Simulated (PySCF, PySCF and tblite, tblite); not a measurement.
# C₅H₇F₃S: telling isomers apart by computed NMR, part 3 of 3

PySCF and tblite. Atoms count from 0. Earlier steps stand in the parts before.

## Step 12: Shieldings, isomer A, conformer 2: OPBE/cc-pVDZ

The job: settings as JSON, then the geometry in Å.

```
{"job": {"xc": "OPBE", "basis": "cc-pVDZ", "kind": "nmr", "pop": false}, "charge": 0, "multiplicity": 1}
F     -1.796407    -1.569978    -0.646606
C     -1.974187    -0.672311     0.328943
F     -2.908735     0.193000    -0.099683
F     -2.485386    -1.315235     1.381904
C     -0.692280     0.060743     0.680284
C     -0.132037     0.794814    -0.543176
C      1.391429     0.790507    -0.422201
C      1.790518    -0.613337     0.012365
S      0.567058    -1.125742     1.254600
H     -0.929409     0.754675     1.491901
H     -0.431095     0.262592    -1.450714
H     -0.525945     1.811942    -0.595433
H      1.705579     1.517349     0.332773
H      1.857544     1.055800    -1.374203
H      1.776544    -1.304779    -0.833223
H      2.779209    -0.631096     0.471059
```

The program printed:

```text
coarse grid: 14656 points
cycle   1  E = -892.0922026022  dE =  1.183e+00  |g| = 9.298e-01  |ddm| = 7.418e+00
cycle   2  E = -891.7622738450  dE =  3.299e-01  |g| = 1.682e+00  |ddm| = 3.451e+00
cycle   3  E = -892.2454951448  dE = -4.832e-01  |g| = 1.209e-01  |ddm| = 2.219e+00
cycle   4  E = -892.2483859877  dE = -2.891e-03  |g| = 6.445e-02  |ddm| = 3.188e-01
cycle   5  E = -892.2493824124  dE = -9.964e-04  |g| = 1.903e-02  |ddm| = 1.161e-01
cycle   6  E = -892.2494771591  dE = -9.475e-05  |g| = 3.483e-03  |ddm| = 3.778e-02
cycle   7  E = -892.2494801765  dE = -3.017e-06  |g| = 1.048e-03  |ddm| = 7.600e-03
final grid: 140208 points
cycle   8  E = -892.2609533387  dE = -9.399e-05  |g| = 2.266e-02  |ddm| = 1.448e-01
cycle   9  E = -892.2607573878  dE =  1.960e-04  |g| = 3.548e-02  |ddm| = 9.768e-02
cycle  10  E = -892.2610694216  dE = -3.120e-04  |g| = 4.105e-03  |ddm| = 6.239e-02
cycle  11  E = -892.2610735518  dE = -4.130e-06  |g| = 7.017e-04  |ddm| = 6.948e-03
cycle  12  E = -892.2610736423  dE = -9.049e-08  |g| = 2.115e-04  |ddm| = 1.206e-03
cycle  13  E = -892.2610736500  dE = -7.689e-09  |g| = 5.018e-05  |ddm| = 3.265e-04
cycle  14  E = -892.2610736505  dE = -5.475e-10  |g| = 1.501e-05  |ddm| = 1.082e-04
converged SCF energy = -892.2610736505

GIAO shielding tensors (ppm)
atom      isotropic    diamagn.    paramagn.     s11        s22        s33       span
  0 F      282.899     474.101    -191.202    218.695    285.553    344.448    125.753
  1 C       66.407     251.827    -185.420     63.885     66.879     68.457      4.572
  2 F      266.783     472.277    -205.494    192.299    269.573    338.477    146.178
  3 F      263.002     469.382    -206.380    189.352    264.347    335.306    145.954
  4 C      139.815     249.391    -109.576    103.473    153.535    162.437     58.964
  5 C      162.575     246.484     -83.910    130.822    176.589    180.313     49.492
  6 C      161.261     246.576     -85.315    129.711    173.314    180.758     51.047
  7 C      158.277     247.031     -88.754    122.852    169.578    182.402     59.550
  8 S      540.157    1057.833    -517.676    314.992    527.315    778.163    463.171
  9 H       27.939      32.090      -4.151     24.120     26.304     33.394      9.273
 10 H       29.734      32.385      -2.651     24.336     30.322     34.546     10.210
 11 H       29.358      31.022      -1.665     23.972     27.991     36.109     12.137
 12 H       29.714      30.612      -0.897     24.915     27.476     36.753     11.838
 13 H       29.364      29.548      -0.185     24.246     26.687     37.158     12.913
 14 H       28.659      30.814      -2.155     23.232     26.497     36.249     13.017
 15 H       28.786      29.324      -0.538     23.524     26.109     36.725     13.202
```

Run time: 55 s. Hardware: 1 thread of Arm Neoverse N1, shared host; peak memory 0.7 GiB.

In short: HOMO -5.30 eV, LUMO -0.05 eV; dipole 3.03 D.

## Step 13: Single-point energy, isomer A, conformer 2: r2SCAN/def2-SVP

The job, as its differences from that of step 12:

```diff
@@ -1,2 +1,2 @@
-{"job": {"xc": "OPBE", "basis": "cc-pVDZ", "kind": "nmr", "pop": false}, "charge": 0, "multiplicity": 1}
+{"job": {"xc": "r2SCAN", "basis": "def2-SVP", "kind": "sp"}, "charge": 0, "multiplicity": 1}
 F     -1.796407    -1.569978    -0.646606
```

The program printed:

```text
coarse grid: 65424 points
cycle   1  E = -891.5804740697  dE =  1.081e+00  |g| = 8.947e-01  |ddm| = 4.324e+00
cycle   2  E = -891.3436288967  dE =  2.368e-01  |g| = 1.495e+00  |ddm| = 1.904e+00
cycle   3  E = -891.7215103199  dE = -3.779e-01  |g| = 9.362e-02  |ddm| = 1.223e+00
cycle   4  E = -891.7230972511  dE = -1.587e-03  |g| = 5.365e-02  |ddm| = 1.863e-01
cycle   5  E = -891.7238156740  dE = -7.184e-04  |g| = 1.273e-02  |ddm| = 8.026e-02
cycle   6  E = -891.7238596813  dE = -4.401e-05  |g| = 2.430e-03  |ddm| = 2.787e-02
cycle   7  E = -891.7238612324  dE = -1.551e-06  |g| = 6.643e-04  |ddm| = 4.969e-03
final grid: 140208 points
cycle   8  E = -891.7241917533  dE = -1.085e-06  |g| = 1.467e-03  |ddm| = 7.203e-03
cycle   9  E = -891.7241908980  dE =  8.552e-07  |g| = 2.436e-03  |ddm| = 4.534e-03
cycle  10  E = -891.7241922477  dE = -1.350e-06  |g| = 1.821e-04  |ddm| = 3.013e-03
cycle  11  E = -891.7241922541  dE = -6.432e-09  |g| = 4.181e-05  |ddm| = 2.838e-04
cycle  12  E = -891.7241922544  dE = -3.020e-10  |g| = 1.662e-05  |ddm| = 5.449e-05
converged SCF energy = -891.7241922544
```

Run time: 40 s. Hardware: 1 thread of Arm Neoverse N1, shared host; peak memory 0.51 GiB.

This run: HOMO -5.61 eV, LUMO 0.10 eV; dipole 3.29 D.

## Step 14: Averages, isomer A: properties at OPBE/cc-pVDZ

The job: settings as JSON, then the geometry in Å.

```
{"job": {"study": "conf", "smiles": "FC(F)(F)[C@@H]1CCCS1", "search": {"seed": 5563, "n_embed": 60, "ff_keep": 14, "window": 2.5, "nmax": 6, "temps": [250, 298.15, 350], "t_ref": 298.15, "order": 0.0005}, "level": {"nmr": {"xc": "OPBE", "basis": "cc-pVDZ"}, "sp": {"xc": "r2SCAN", "basis": "def2-SVP"}, "alter": {"geometry": "GFN1-xTB"}, "change": "OPBE/cc-pVDZ; energies r2SCAN/def2-SVP; GFN1-xTB geometries"}, "kind": "conf"}, "charge": 0, "multiplicity": 1}
F      2.396392     0.949832    -1.117488
C      1.932070     0.269990    -0.054630
F      2.951424    -0.442532     0.432259
F      1.597540     1.176836     0.871048
C      0.766511    -0.620406    -0.457911
C     -0.403735     0.203919    -0.996780
C     -1.271062     0.597545     0.199646
C     -1.411014    -0.637919     1.081080
S      0.163016    -1.548034     0.984984
H      1.149264    -1.317436    -1.207588
H     -0.040838     1.084690    -1.531325
H     -0.982994    -0.408965    -1.692610
H     -2.249940     0.952392    -0.131630
H     -0.783985     1.400160     0.759189
H     -1.599288    -0.369397     2.120877
H     -2.220960    -1.281731     0.729467
```

The program printed:

```text
conformer  sym    E(xTB)   E(DFT)   G(298.15 K)  weight  dipole/D
    1     C1      0.000    0.000    0.000   0.7513    2.989
    2     C1      0.160    0.807    0.655   0.2487    3.293

mean shielding (ppm) by class
class atoms           250 K   298.15 K      350 K
  0 F  0,2,3        271.304    271.283    271.266
  1 C  1             66.206     66.216     66.225
  2 C  4             140.56    140.522     140.49
  3 C  5            162.409    162.417    162.424
  4 C  6            163.765    163.639    163.532
  5 C  7            159.084    159.043    159.009
  6 S  8            547.157    546.804    546.506
  7 H  9             28.104     28.096     28.089
  8 H  10            29.328     29.349     29.366
  9 H  11            29.698     29.681     29.666
 10 H  12            29.633     29.637     29.641
 11 H  13            29.373     29.373     29.372
 12 H  14            28.679     28.678     28.677
 13 H  15             28.74     28.742     28.744
```

Against the first level, at 298 K (shieldings, ppm; largest changes first):

```tsv
atoms	CAM-B3LYP/pcSseg-1	OPBE/cc-pVDZ	change
S8	467	547	+79
C1	46.2	66.2	+20.0
C7	147.1	159.0	+11.9
C5	150.6	162.4	+11.8
C4	128.8	140.5	+11.8
C6	152.0	163.6	+11.6
F0, F2, F3	259.8	271.3	+11.5
H13	29.67	29.37	-0.30
H12	29.93	29.64	-0.29
H10	29.58	29.35	-0.23
```

Weights: from CAM-B3LYP/pcSseg-1 energies 1: 72 %, 2: 28 %; from r2SCAN/def2-SVP energies 1: 75 %, 2: 25 % (with a dispersion term where the level has one and the same thermal terms, so they don't follow from the SCF energies alone).

## Step 15: The test of assignment

The job: settings as JSON, then the geometry in Å.

```
{"job": {"study": "set", "relation": "regioisomers", "members": [{"smiles": "[F:1][C:2]([F:3])([F:4])[C@@H:5]1[CH2:6][CH2:7][CH2:8][S:9]1"}, {"smiles": "[F:1][C:2]([F:3])([F:4])[C@@H:5]1[CH2:6][CH2:7][S:8][CH2:9]1"}], "charge": 0, "search": {"seed": 5563, "n_embed": 60, "ff_keep": 14, "window": 2.5, "nmax": 6, "temps": [250, 298.15, 350], "t_ref": 298.15, "order": 0.0005}, "level": {"nmr": {"xc": "CAM-B3LYP", "basis": "pcSseg-1"}}, "dp4": {"C": [2.5, 10], "H": [0.2, 10]}, "second_levels": [{"nmr": {"xc": "OPBE", "basis": "cc-pVDZ"}, "wide": true, "sp": {"xc": "r2SCAN", "basis": "def2-SVP"}, "alter": {"geometry": "GFN1-xTB"}, "change": "OPBE/cc-pVDZ; energies r2SCAN/def2-SVP; GFN1-xTB geometries"}], "kind": "set"}, "charge": 0, "multiplicity": 1}
F      2.390320     0.961551    -1.142881
C      1.946537     0.277095    -0.068395
F      2.989019    -0.430831     0.379250
F      1.669992     1.194842     0.864496
C      0.763136    -0.606808    -0.440038
C     -0.417268     0.197852    -0.981986
C     -1.264935     0.614676     0.216748
C     -1.448703    -0.635729     1.058277
S      0.165651    -1.500519     1.045556
H      1.142746    -1.337488    -1.158199
H     -0.067421     1.058360    -1.553215
H     -1.003663    -0.443005    -1.642401
H     -2.228852     1.011415    -0.101785
H     -0.748249     1.381303     0.794829
H     -1.708206    -0.423118     2.092134
H     -2.187702    -1.310653     0.626199
```

The program printed:

```text
isomer  G rel   conformers  SMILES
A     0.525      2   FC(F)(F)[C@@H]1CCCS1
B     0.000      2   FC(F)(F)[C@@H]1CCSC1

signals of isomer A at the second level: probabilities [1.0, 0.0]
```

The 2 candidates (regioisomers), with energies and dipoles from their ensembles above, at 298 K; shieldings at CAM-B3LYP/pcSseg-1:

```tsv
isomer	SMILES	conformers	ΔE	ΔG	μ rms (D)
A	FC(F)(F)[C@@H]1CCCS1	2	0.30	0.53	3.35
B	FC(F)(F)[C@@H]1CCSC1	2	0.00	0.00	1.72
```

Energies in kcal/mol.

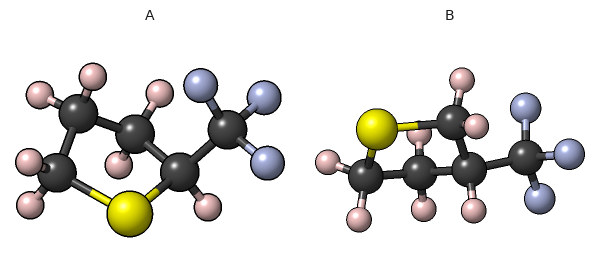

The leading conformer of each candidate.

The signals of isomer A, computed at a second level (OPBE/cc-pVDZ on GFN1-xTB geometries), stand in for a spectrum. The test takes 5 C values, 7 H values (hydrogens on carbon alone). Each candidate's shieldings are matched to them as sorted lists by a straight-line fit, or by a shift alone where signals are few or close (slope 1; a small slope inflates the errors), and the errors are weighed by Student-t tails (C: width 2.5 ppm, H: width 0.2 ppm).

```tsv
candidate	C slope	C mean error	C largest	H slope	H mean error	H largest	P(C)	P(H)	P(all)
A	1.09	0.5	1.4	1.15	0.04	0.07	95.9	100.0	100.0
B	1.09	1.9	3.5	0.60	0.33	0.72	4.1	0.0	0.0
```

Errors in ppm, probabilities in per cent.

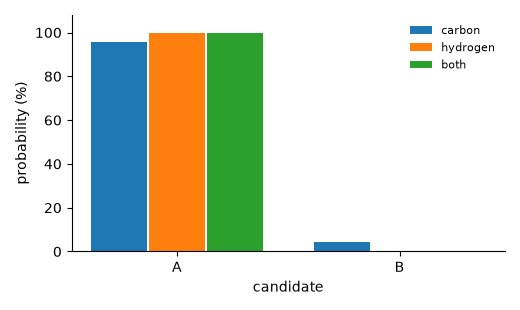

Probabilities for the signals of isomer A.

## Step 16: Results

What follows sums up all 3 parts.

| quantity | value |
| --- | --- |
| conformers, isomer A | 2; the first in weight is no. 1 (C1), 72 % at 298 K |
| root-mean-square dipole, isomer A | 3.35 D |
| averaged ¹³C shifts, isomer A (CAM-B3LYP/pcSseg-1) | 138.9, 56.3, 38.0, 34.5, 33.1 ppm |
| averaged ¹H shifts, isomer A (CAM-B3LYP/pcSseg-1) | 3.71, 2.90, 2.83, 2.20, 2.11, 1.89, 1.85 ppm |
| averaged ¹⁹F shifts, isomer A (CAM-B3LYP/pcSseg-1) | -76.5 ppm |
| conformers, isomer B | 2; the first in weight is no. 1 (C1), 78 % at 298 K |
| root-mean-square dipole, isomer B | 1.72 D |
| averaged ¹³C shifts, isomer B (CAM-B3LYP/pcSseg-1) | 138.5, 53.0, 35.2, 34.6, 34.4 ppm |
| averaged ¹H shifts, isomer B (CAM-B3LYP/pcSseg-1) | 3.00, 2.91, 2.90, 2.88, 2.54, 2.10, 1.93 ppm |
| averaged ¹⁹F shifts, isomer B (CAM-B3LYP/pcSseg-1) | -78.1 ppm |
| lowest in free energy | isomer B |
| signals of A (OPBE/cc-pVDZ on GFN1-xTB geometries) | best fit A, 100 % |

What this shows: At 298 K conformer 1 holds 72 % of the ensemble for isomer A (76 % at 250 K, 69 % at 350 K). Among conformers of isomer A over 5 %, H10 differs by 0.64 ppm, while the average moves by 0.04 ppm from 250 to 350 K. Conformer 1 leads for isomer B with 78 % at 298 K, and its share goes from 81 % at 250 K to 75 % at 350 K. Among conformers of isomer B over 5 %, H10 differs by 0.58 ppm, while the average moves by 0.03 ppm from 250 to 350 K. Going from CAM-B3LYP/pcSseg-1 to OPBE/cc-pVDZ moves S8 of isomer A most, by 79 ppm of raw shielding (the geometries differ too); the energies behind both averages, dispersion terms included where typed, rank the same conformer first. The test names the right isomer, A, with 100 %. The stand-in spectrum is computed, so it shares conformers and some errors with the candidates; a measured one would test harder.
